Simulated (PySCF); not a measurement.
## Run report: B3SiH4ClO3, geometry relaxation

- system: B3SiH4ClO3
- method: PBE0-D3(BJ)/def2-SVP geometry optimisation, gas phase (PySCF 2.14.0)

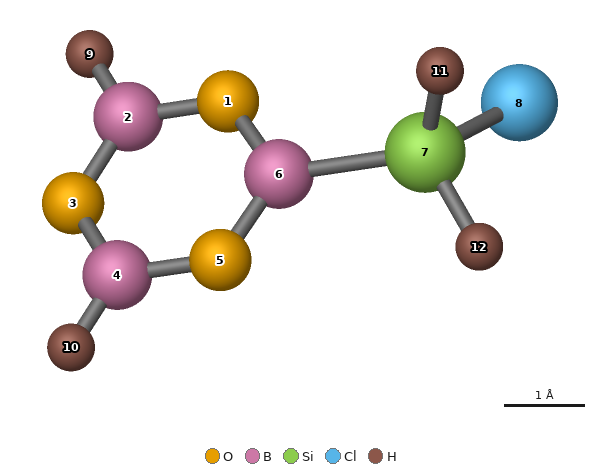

Figure 1. The input geometry (ball-and-stick view, seen at a tilt; atoms are numbered from 1 in the order of the input). Bond lengths as drawn: B–H 1.14 to 1.16 Å, B–O 1.34 to 1.39 Å, B–Si 1.96 Å, Cl–Si 2.02 Å and H–Si 1.47 Å.

### Key numbers

| quantity | value |
| --- | --- |
| outcome | converged |
| total energy | −1051.579337 hartree |
| dipole moment | 1.70 D |
| point group | C1 |
| hardware | 1 CPU thread, shared host |
| wall time | 63 s |
| peak memory | 0.78 GiB |

### The input
```
{"job": {"xc": "PBE0", "basis": "def2-SVP", "d3": "d3bj", "grid": 2, "kind": "geom", "shake": 0.01}, "charge": 0, "multiplicity": 1}
O     -0.522775    -1.019557     0.413197
B     -0.191857    -2.058839    -0.365245
O      0.669763    -1.876297    -1.395772
B      1.238520    -0.640294    -1.641738
O      0.837327     0.407941    -0.873078
B     -0.048524     0.261337     0.167248
Si    -0.544438     1.782365     1.294565
Cl    -2.520988     1.764552     1.707405
H     -0.628552    -3.109562    -0.124615
H      1.958773    -0.489035    -2.506460
H      0.093177     1.837401     2.620712
H     -0.301934     3.112403     0.720783
```

The first line tells a small driver script what to run in PySCF; the rest is the geometry in Å.

Run as:
```bash
OMP_NUM_THREADS=1 python <driver script> task.json out
```

### The program's output
```
step   0  E = -1051.56902294  max force = 0.034928
step   1  E = -1051.57867926  max force = 0.008520
step   2  E = -1051.57928208  max force = 0.002618
step   3  E = -1051.57932370  max force = 0.001283
step   4  E = -1051.57933689  max force = 0.000320
optimisation converged
```

### Trajectory as extended XYZ (Å, eV, eV/Å), 5 frames, from step=0 to step=4
```
12
Properties=species:S:1:pos:R:3:forces:R:3 step=0 energy=-28614.65061
O    -0.5228   -1.0196    0.4132   -0.4144   1.7961   0.8605
B    -0.1919   -2.0588   -0.3653    0.3877  -0.2259  -0.3874
O     0.6698   -1.8763   -1.3958    0.7875   0.3149  -0.6533
B     1.2385   -0.6403   -1.6417   -1.7018  -1.0205   1.0780
O     0.8373    0.4079   -0.8731   -0.0044   0.6998   0.3864
B    -0.0485    0.2613    0.1673    0.4369  -1.6051  -0.6492
Si   -0.5444    1.7824    1.2946    0.2694   1.0582   0.6143
Cl   -2.5210    1.7646    1.7074   -1.4103  -0.2249   0.1572
H    -0.6286   -3.1096   -0.1246   -0.3916  -1.0041   0.1039
H     1.9588   -0.4890   -2.5065    1.3017   0.2049  -1.3480
H     0.0932    1.8374    2.6207    0.4655  -0.2755   0.2931
H    -0.3019    3.1124    0.7208    0.2739   0.2821  -0.4554
12
Properties=species:S:1:pos:R:3:forces:R:3 step=1 energy=-28614.91337
O    -0.6351   -1.0804    0.7567   -0.0577  -0.4140  -0.0238
B    -0.2906   -2.1586   -0.0260   -0.0624   0.0645   0.0590
O     0.5865   -1.9734   -1.0624   -0.1538  -0.3034   0.0711
B     1.1218   -0.7488   -1.3151    0.1721   0.3727   0.0288
O     0.7769    0.3211   -0.5188    0.0204  -0.1471  -0.0599
B    -0.1071    0.1542    0.5198   -0.0109   0.4381   0.0172
Si   -0.6122    1.7446    1.6901   -0.1472  -0.3467  -0.1435
Cl   -2.6733    1.6255    2.0741    0.3939   0.0899  -0.0176
H    -0.7522   -3.2460    0.1964    0.0135   0.0442   0.0010
H     1.9014   -0.5973   -2.2130    0.0210   0.0126  -0.0657
H     0.1467    1.6644    2.9755   -0.1054   0.1090   0.0487
H    -0.2976    3.0234    0.9937   -0.0835   0.0800   0.0848
12
Properties=species:S:1:pos:R:3:forces:R:3 step=2 energy=-28614.92978
O    -0.6349   -1.0890    0.7513   -0.0260  -0.0388   0.0016
B    -0.2937   -2.1644   -0.0323    0.0068   0.0452   0.0198
O     0.5877   -1.9832   -1.0658    0.0070  -0.0666   0.0010
B     1.1350   -0.7554   -1.3165   -0.0497   0.1138   0.0091
O     0.7817    0.3121   -0.5229    0.0137  -0.0569   0.0113
B    -0.1072    0.1534    0.5143    0.0455   0.0616  -0.0352
Si   -0.6052    1.7391    1.6854   -0.1333  -0.0980  -0.0139
Cl   -2.6506    1.6348    2.0890    0.1346   0.0148  -0.0156
H    -0.7581   -3.2487    0.1905   -0.0069   0.0000  -0.0038
H     1.9077   -0.6009   -2.2227    0.0119  -0.0140   0.0097
H     0.1265    1.6912    2.9868   -0.0010   0.0249   0.0035
H    -0.3240    3.0396    1.0139   -0.0027   0.0140   0.0126
12
Properties=species:S:1:pos:R:3:forces:R:3 step=3 energy=-28614.93091
O    -0.6370   -1.0879    0.7488   -0.0028   0.0187  -0.0021
B    -0.2947   -2.1627   -0.0337   -0.0095  -0.0018  -0.0045
O     0.5888   -1.9847   -1.0660   -0.0019   0.0117  -0.0102
B     1.1333   -0.7542   -1.3181    0.0349   0.0041   0.0306
O     0.7847    0.3118   -0.5228   -0.0163  -0.0278  -0.0014
B    -0.1059    0.1541    0.5120    0.0232   0.0093  -0.0112
Si   -0.6057    1.7349    1.6833   -0.0660  -0.0060   0.0191
Cl   -2.6431    1.6286    2.0969    0.0301  -0.0034  -0.0050
H    -0.7637   -3.2455    0.1868   -0.0004  -0.0054   0.0004
H     1.9154   -0.6041   -2.2171   -0.0139  -0.0024  -0.0086
H     0.1268    1.6982    2.9848    0.0158   0.0029  -0.0039
H    -0.3340    3.0403    1.0164    0.0067   0.0001  -0.0034
12
Properties=species:S:1:pos:R:3:forces:R:3 step=4 energy=-28614.93127
O    -0.6383   -1.0861    0.7469   -0.0064   0.0152  -0.0023
B    -0.2974   -2.1609   -0.0362   -0.0023  -0.0095  -0.0034
O     0.5895   -1.9844   -1.0658    0.0074   0.0124   0.0019
B     1.1387   -0.7550   -1.3143   -0.0042  -0.0103  -0.0107
O     0.7880    0.3111   -0.5212    0.0068  -0.0070   0.0099
B    -0.1045    0.1551    0.5117    0.0065  -0.0040  -0.0049
Si   -0.6079    1.7338    1.6831   -0.0165   0.0160   0.0163
Cl   -2.6410    1.6205    2.1042   -0.0052  -0.0058   0.0018
H    -0.7701   -3.2428    0.1821   -0.0005  -0.0010  -0.0014
H     1.9183   -0.6057   -2.2156    0.0020  -0.0012   0.0023
H     0.1312    1.7028    2.9812    0.0115  -0.0022  -0.0049
H    -0.3415    3.0399    1.0150    0.0010  -0.0027  -0.0046
```

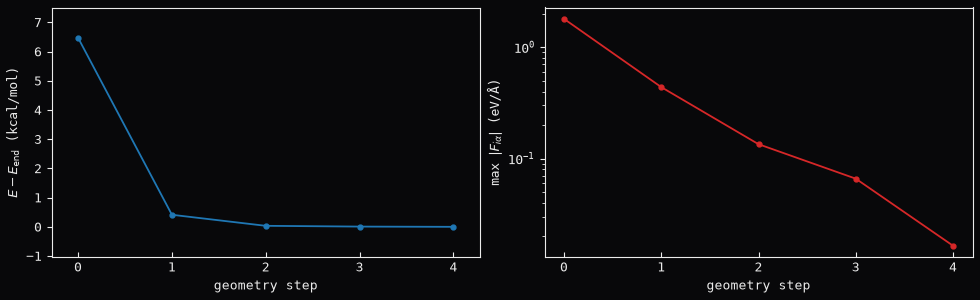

Figure 2. Progress of the relaxation, step by step (steps are counted from 0).

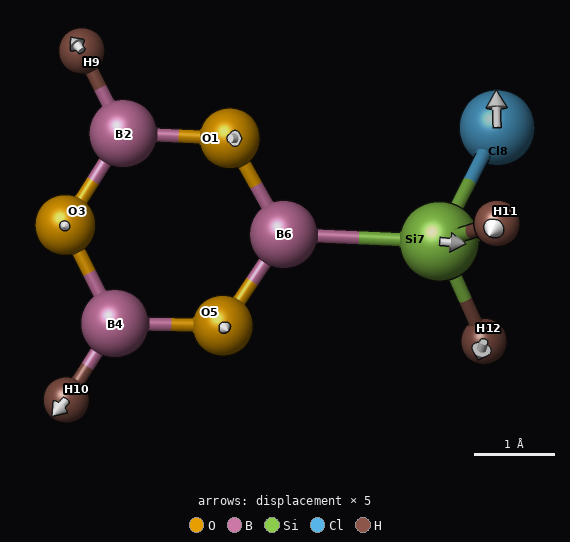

Figure 3. The starting structure with the displacements as white arrows, magnified 5 times (ball-and-stick view, seen on its broad side). The two geometries are laid on each other by the best rigid fit. The largest move after the best rigid fit is that of Cl8, 0.10 Å. Largest moves by element: Cl 0.10 Å, H 0.08 Å, Si 0.07 Å, O 0.05 Å, B 0.01 Å. Among the contacts that change: B6–Si7 1.957 → 2.029 Å, B4–H10 1.136 → 1.201 Å, Si7–Cl8 2.019 → 2.079 Å, B2–H9 1.163 → 1.201 Å. Among the angles that change: B6–Si7–H11 116.0° → 111.3°, H11–Si7–H12 104.3° → 108.6°, Cl8–Si7–H11 103.9° → 107.9°. After 4 geometry steps the energy has fallen by 6.47 kcal/mol. Largest force component: 1.8 eV/Å at the start, 0.017 eV/Å at the end. (Atoms are counted from 1 in the order of the input.)

Hardware used: one thread of Arm Neoverse V1. The machine was shared with other jobs.
